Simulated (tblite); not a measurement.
Geometry relaxation, with input and output: P₃H₅ (part 1 of 2)

System: P₃H₅ (triphosphine), SMILES PPP.
Method: IPEA1-xTB, R-SCC (tblite 0.8.0).

The geometry comes from this level: GFN2-xTB.

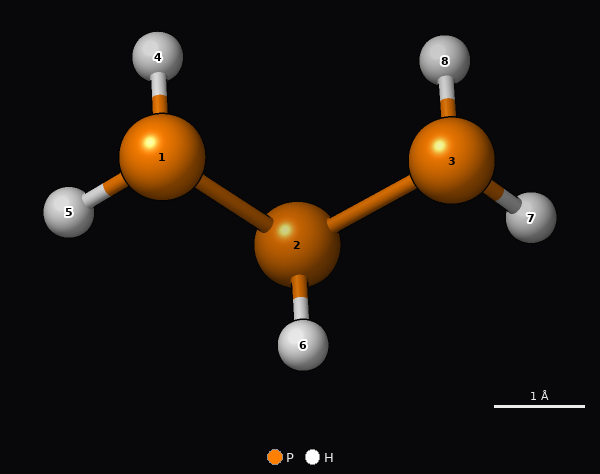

The structure as given in the input (ball-and-stick view, seen at a tilt; atoms are numbered from 1 in the order of the input). Bond lengths as drawn: H–P 1.39 to 1.40 Å and P–P 2.17 Å.

Input (job.py):
```python
"""IPEA1-xTB geometry optimisation with ASE"""
import json
import numpy as np
from ase import Atoms
from tblite.ase import TBLite
from ase.units import kcal, mol as mol_
from ase.units import Debye
from ase.optimize import FIRE

system = Atoms(
    symbols=["P", "P", "P", "H", "H", "H", "H", "H"],
    positions=[
        [-0.863030, 0.880520, -1.228890],
        [0.080930, 0.513850, 0.688700],
        [1.235210, -1.224150, 0.097450],
        [-1.902700, -0.017100, -0.981630],
        [-1.603370, 1.954110, -0.740550],
        [1.130550, 1.406340, 0.448950],
        [1.744400, -1.409780, 1.380350],
        [0.178020, -2.103790, 0.335620],
    ],
)
start = system.get_positions()

system.calc = TBLite(method="IPEA1-xTB", verbosity=0)
opt = FIRE(system, trajectory="opt.traj", logfile="-")
done = opt.run(fmax=0.05, steps=300)
print("converged:", done, "after", opt.nsteps, "steps")
print(f"E: {system.get_potential_energy() / (kcal / mol_):.6f} kcal/mol")
print(f"Dipole: {np.linalg.norm(system.get_dipole_moment()) / Debye:.4f} D")
print("Charges:", np.round(system.get_charges(), 4))
print("Final positions (angstrom):")
for a in system:
    print(f"{a.symbol:<2} {a.x:12.6f} {a.y:12.6f} {a.z:12.6f}")
print(f"largest displacement {np.linalg.norm(system.positions - start, axis=1).max():.4f} angstrom")
json.dump(dict(energy=system.get_potential_energy(), forces=system.get_forces().tolist(), dipole=system.get_dipole_moment().tolist(), charges=system.get_charges().tolist(),
               symbols=system.get_chemical_symbols(), start=start.tolist(), final=system.positions.tolist(), success=bool(done)), open("results.json", "w"))
```

Run on 1 thread of Intel Xeon @ 2.50GHz (Skylake/Cascade Lake), 189 GiB of memory available, shared host.

Command:
```bash
python job.py
```

Log:
```
Step     Time          Energy          fmax
FIRE:    0 18:58:45     -283.664183        1.277867
FIRE:    1 18:58:45     -283.717051        0.698814
FIRE:    2 18:58:45     -283.731452        0.447351
FIRE:    3 18:58:45     -283.733509        0.397123
FIRE:    4 18:58:45     -283.736660        0.307199
FIRE:    5 18:58:45     -283.739559        0.204599
FIRE:    6 18:58:45     -283.741314        0.168699
FIRE:    7 18:58:45     -283.742117        0.246318
FIRE:    8 18:58:45     -283.742923        0.291251
FIRE:    9 18:58:45     -283.744465        0.288453
FIRE:   10 18:58:45     -283.747083        0.234360
FIRE:   11 18:58:45     -283.750128        0.131970
FIRE:   12 18:58:45     -283.752183        0.106928
FIRE:   13 18:58:45     -283.752862        0.159413
FIRE:   14 18:58:45     -283.753045        0.148946
FIRE:   15 18:58:45     -283.753366        0.128933
FIRE:   16 18:58:45     -283.753748        0.101203
FIRE:   17 18:58:45     -283.754110        0.091272
FIRE:   18 18:58:45     -283.754390        0.088797
FIRE:   19 18:58:45     -283.754576        0.090272
FIRE:   20 18:58:45     -283.754712        0.093919
FIRE:   21 18:58:45     -283.754884        0.103800
FIRE:   22 18:58:45     -283.755171        0.107529
FIRE:   23 18:58:45     -283.755624        0.096133
FIRE:   24 18:58:45     -283.756218        0.083739
FIRE:   25 18:58:45     -283.756834        0.070575
FIRE:   26 18:58:45     -283.757367        0.061141
FIRE:   27 18:58:45     -283.757916        0.070480
FIRE:   28 18:58:45     -283.758674        0.063878
FIRE:   29 18:58:45     -283.759550        0.039967
converged: True after 29 steps
E: -6543.650735 kcal/mol
Dipole: 1.5501 D
Charges: [-0.058  -0.0272 -0.058   0.029   0.0284  0.0285  0.0284  0.029 ]
Final positions (angstrom):
P     -0.889261     0.874826    -1.199602
P      0.107927     0.554689     0.709618
P      1.208846    -1.232060     0.128710
H     -1.896994    -0.023356    -0.987982
H     -1.619994     1.960343    -0.802974
H      1.131967     1.427900     0.477191
H      1.780208    -1.455846     1.350626
H      0.177309    -2.106497     0.324414
largest displacement 0.0655 angstrom
```

Trajectory as extended XYZ (Å, eV, eV/Å), 30 frames, from step=0 to step=29:
```
8
Properties=species:S:1:pos:R:3:forces:R:3 step=0 energy=-283.66418
P    -0.8630    0.8805   -1.2289   -1.1429  -0.0007   0.5220
P     0.0809    0.5139    0.6887    0.8569   0.7416  -0.1774
P     1.2352   -1.2242    0.0974   -0.4875  -0.6836   0.9633
H    -1.9027   -0.0171   -0.9816    0.5210   0.3629  -0.2728
H    -1.6034    1.9541   -0.7406    0.3261  -0.3616  -0.4190
H     1.1305    1.4063    0.4490   -0.5956  -0.3918   0.3026
H     1.7444   -1.4098    1.3803   -0.0181  -0.0069  -0.6457
H     0.1780   -2.1038    0.3356    0.5400   0.3400  -0.2729
8
Properties=species:S:1:pos:R:3:forces:R:3 step=1 energy=-283.71705
P    -0.8745    0.8805   -1.2237   -0.6119  -0.0019   0.3060
P     0.0895    0.5213    0.6869    0.4665   0.4182  -0.0769
P     1.2303   -1.2310    0.1071   -0.2790  -0.3531   0.5346
H    -1.8975   -0.0135   -0.9844    0.2380   0.1388  -0.1677
H    -1.6001    1.9505   -0.7447    0.1347  -0.1304  -0.2856
H     1.1246    1.4024    0.4520   -0.2653  -0.1339   0.1916
H     1.7442   -1.4099    1.3739    0.0713  -0.0592  -0.3314
H     0.1834   -2.1004    0.3329    0.2458   0.1215  -0.1706
8
Properties=species:S:1:pos:R:3:forces:R:3 step=2 energy=-283.73145
P    -0.8920    0.8805   -1.2153    0.2682   0.0019  -0.0434
P     0.1028    0.5329    0.6844   -0.2074  -0.1443   0.0909
P     1.2226   -1.2413    0.1221    0.0671   0.2014  -0.1671
H    -1.8900   -0.0086   -0.9888   -0.2372  -0.2488   0.0024
H    -1.5956    1.9457   -0.7519   -0.1768   0.2612  -0.0670
H     1.1161    1.3973    0.4570    0.3119   0.3207   0.0040
H     1.7449   -1.4106    1.3641    0.2291  -0.1410   0.1892
H     0.1912   -2.0959    0.3284   -0.2548  -0.2511  -0.0091
8
Properties=species:S:1:pos:R:3:forces:R:3 step=3 energy=-283.73351
P    -0.8913    0.8805   -1.2154    0.2206  -0.0008  -0.0283
P     0.1022    0.5326    0.6846   -0.1666  -0.1081   0.0841
P     1.2228   -1.2408    0.1217    0.0484   0.1689  -0.1330
H    -1.8906   -0.0092   -0.9888   -0.2082  -0.2228  -0.0051
H    -1.5960    1.9463   -0.7521   -0.1603   0.2371  -0.0770
H     1.1169    1.3981    0.4570    0.2729   0.2882   0.0141
H     1.7455   -1.4110    1.3646    0.2168  -0.1363   0.1608
H     0.1906   -2.0965    0.3284   -0.2236  -0.2262  -0.0157
8
Properties=species:S:1:pos:R:3:forces:R:3 step=4 energy=-283.73666
P    -0.8901    0.8805   -1.2156    0.1336  -0.0052  -0.0009
P     0.1013    0.5319    0.6851   -0.0928  -0.0427   0.0720
P     1.2231   -1.2399    0.1210    0.0146   0.1094  -0.0706
H    -1.8917   -0.0104   -0.9888   -0.1551  -0.1752  -0.0186
H    -1.5969    1.9476   -0.7524   -0.1298   0.1925  -0.0951
H     1.1183    1.3996    0.4570    0.2021   0.2291   0.0323
H     1.7466   -1.4117    1.3655    0.1939  -0.1277   0.1085
H     0.1894   -2.0977    0.3283   -0.1664  -0.1803  -0.0275
8
Properties=species:S:1:pos:R:3:forces:R:3 step=5 energy=-283.73956
P    -0.8886    0.8805   -1.2158    0.0223  -0.0101   0.0340
P     0.1002    0.5312    0.6857   -0.0001   0.0396   0.0569
P     1.2234   -1.2387    0.1201   -0.0279   0.0333   0.0094
H    -1.8932   -0.0120   -0.9889   -0.0867  -0.1136  -0.0354
H    -1.5980    1.9493   -0.7531   -0.0902   0.1339  -0.1182
H     1.1203    1.4017    0.4572    0.1124   0.1540   0.0549
H     1.7482   -1.4127    1.3666    0.1634  -0.1163   0.0405
H     0.1878   -2.0994    0.3282   -0.0931  -0.1208  -0.0421
8
Properties=species:S:1:pos:R:3:forces:R:3 step=6 energy=-283.74131
P    -0.8871    0.8804   -1.2158   -0.0920  -0.0138   0.0693
P     0.0992    0.5308    0.6865    0.0922   0.1216   0.0420
P     1.2235   -1.2375    0.1193   -0.0699  -0.0447   0.0918
H    -1.8949   -0.0139   -0.9891   -0.0155  -0.0489  -0.0513
H    -1.5995    1.9514   -0.7541   -0.0482   0.0706  -0.1414
H     1.1225    1.4042    0.4575    0.0211   0.0767   0.0769
H     1.7503   -1.4141    1.3678    0.1293  -0.1037  -0.0314
H     0.1860   -2.1013    0.3279   -0.0170  -0.0578  -0.0559
8
Properties=species:S:1:pos:R:3:forces:R:3 step=7 energy=-283.74212
P    -0.8862    0.8803   -1.2155   -0.1817  -0.0150   0.0963
P     0.0986    0.5309    0.6874    0.1616   0.1832   0.0311
P     1.2234   -1.2367    0.1190   -0.1009  -0.1059   0.1567
H    -1.8964   -0.0158   -0.9895    0.0431   0.0058  -0.0616
H    -1.6009    1.9536   -0.7557   -0.0131   0.0148  -0.1588
H     1.1246    1.4068    0.4582   -0.0513   0.0139   0.0921
H     1.7528   -1.4158    1.3687    0.0972  -0.0926  -0.0916
H     0.1842   -2.1033    0.3274    0.0451  -0.0042  -0.0643
8
Properties=species:S:1:pos:R:3:forces:R:3 step=8 energy=-283.74292
P    -0.8861    0.8802   -1.2149   -0.2307  -0.0138   0.1100
P     0.0988    0.5317    0.6883    0.1962   0.2137   0.0258
P     1.2228   -1.2363    0.1193   -0.1153  -0.1394   0.1921
H    -1.8977   -0.0175   -0.9901    0.0794   0.0419  -0.0636
H    -1.6023    1.9556   -0.7577    0.0091  -0.0248  -0.1668
H     1.1262    1.4092    0.4591   -0.0935  -0.0249   0.0978
H     1.7554   -1.4177    1.3692    0.0713  -0.0848  -0.1300
H     0.1829   -2.1052    0.3266    0.0833   0.0320  -0.0652
8
Properties=species:S:1:pos:R:3:forces:R:3 step=9 energy=-283.74446
P    -0.8869    0.8800   -1.2139   -0.2350  -0.0106   0.1095
P     0.0997    0.5332    0.6892    0.1943   0.2116   0.0260
P     1.2220   -1.2365    0.1204   -0.1126  -0.1426   0.1951
H    -1.8985   -0.0189   -0.9909    0.0913   0.0576  -0.0573
H    -1.6035    1.9574   -0.7601    0.0167  -0.0455  -0.1647
H     1.1274    1.4112    0.4603   -0.1037  -0.0383   0.0936
H     1.7580   -1.4197    1.3691    0.0535  -0.0808  -0.1438
H     0.1820   -2.1067    0.3258    0.0955   0.0487  -0.0583
8
Properties=species:S:1:pos:R:3:forces:R:3 step=10 energy=-283.74708
P    -0.8886    0.8797   -1.2124   -0.1906  -0.0060   0.0936
P     0.1014    0.5356    0.6903    0.1534   0.1743   0.0319
P     1.2206   -1.2372    0.1222   -0.0917  -0.1126   0.1627
H    -1.8990   -0.0200   -0.9919    0.0774   0.0520  -0.0416
H    -1.6046    1.9589   -0.7632    0.0086  -0.0466  -0.1514
H     1.1281    1.4131    0.4619   -0.0807  -0.0255   0.0786
H     1.7608   -1.4220    1.3685    0.0434  -0.0808  -0.1312
H     0.1815   -2.1080    0.3246    0.0801   0.0452  -0.0427
8
Properties=species:S:1:pos:R:3:forces:R:3 step=11 energy=-283.75013
P    -0.8914    0.8795   -1.2105   -0.0947  -0.0009   0.0619
P     0.1039    0.5389    0.6915    0.0730   0.1011   0.0433
P     1.2187   -1.2386    0.1249   -0.0528  -0.0476   0.0925
H    -1.8990   -0.0209   -0.9931    0.0367   0.0239  -0.0163
H    -1.6057    1.9602   -0.7671   -0.0164  -0.0257  -0.1259
H     1.1284    1.4148    0.4639   -0.0240   0.0137   0.0527
H     1.7638   -1.4248    1.3671    0.0422  -0.0850  -0.0898
H     0.1814   -2.1091    0.3233    0.0360   0.0205  -0.0183
8
Properties=species:S:1:pos:R:3:forces:R:3 step=12 energy=-283.75218
P    -0.8949    0.8792   -1.2081    0.0410   0.0018   0.0181
P     0.1070    0.5430    0.6930   -0.0339   0.0033   0.0575
P     1.2164   -1.2404    0.1283   -0.0024   0.0440  -0.0084
H    -1.8987   -0.0215   -0.9945   -0.0239  -0.0210   0.0158
H    -1.6069    1.9612   -0.7720   -0.0548   0.0136  -0.0901
H     1.1284    1.4166    0.4664    0.0546   0.0701   0.0194
H     1.7671   -1.4282    1.3650    0.0488  -0.0919  -0.0246
H     0.1816   -2.1099    0.3218   -0.0295  -0.0198   0.0123
8
Properties=species:S:1:pos:R:3:forces:R:3 step=13 energy=-283.75286
P    -0.8979    0.8790   -1.2055    0.1565  -0.0030  -0.0202
P     0.1096    0.5471    0.6951   -0.1135  -0.0710   0.0657
P     1.2142   -1.2416    0.1316    0.0351   0.1202  -0.0987
H    -1.8987   -0.0224   -0.9956   -0.0701  -0.0547   0.0439
H    -1.6087    1.9624   -0.7778   -0.0869   0.0472  -0.0557
H     1.1291    1.4192    0.4690    0.1070   0.1046  -0.0069
H     1.7710   -1.4326    1.3627    0.0524  -0.0951   0.0334
H     0.1815   -2.1110    0.3205   -0.0805  -0.0481   0.0384
8
Properties=species:S:1:pos:R:3:forces:R:3 step=14 energy=-283.75304
P    -0.8977    0.8790   -1.2055    0.1464  -0.0039  -0.0173
P     0.1095    0.5470    0.6952   -0.1045  -0.0630   0.0641
P     1.2142   -1.2414    0.1315    0.0311   0.1130  -0.0919
H    -1.8988   -0.0225   -0.9956   -0.0643  -0.0500   0.0421
H    -1.6088    1.9625   -0.7779   -0.0834   0.0430  -0.0574
H     1.1293    1.4194    0.4690    0.0988   0.0980  -0.0045
H     1.7710   -1.4328    1.3627    0.0504  -0.0939   0.0282
H     0.1814   -2.1111    0.3206   -0.0745  -0.0433   0.0367
8
Properties=species:S:1:pos:R:3:forces:R:3 step=15 energy=-283.75337
P    -0.8973    0.8789   -1.2056    0.1271  -0.0055  -0.0118
P     0.1092    0.5469    0.6954   -0.0872  -0.0478   0.0611
P     1.2143   -1.2411    0.1313    0.0233   0.0993  -0.0788
H    -1.8990   -0.0226   -0.9954   -0.0531  -0.0408   0.0387
H    -1.6091    1.9626   -0.7781   -0.0768   0.0349  -0.0608
H     1.1295    1.4196    0.4689    0.0832   0.0853   0.0001
H     1.7712   -1.4330    1.3628    0.0466  -0.0914   0.0181
H     0.1812   -2.1112    0.3207   -0.0631  -0.0341   0.0334
```

Cost: the tblite run behind this (8 atoms in its input) took 2.8 s (wall time) on one thread of Intel Xeon at 2.5 GHz (Skylake/Cascade Lake). The machine was shared with other jobs, which can slow a run.
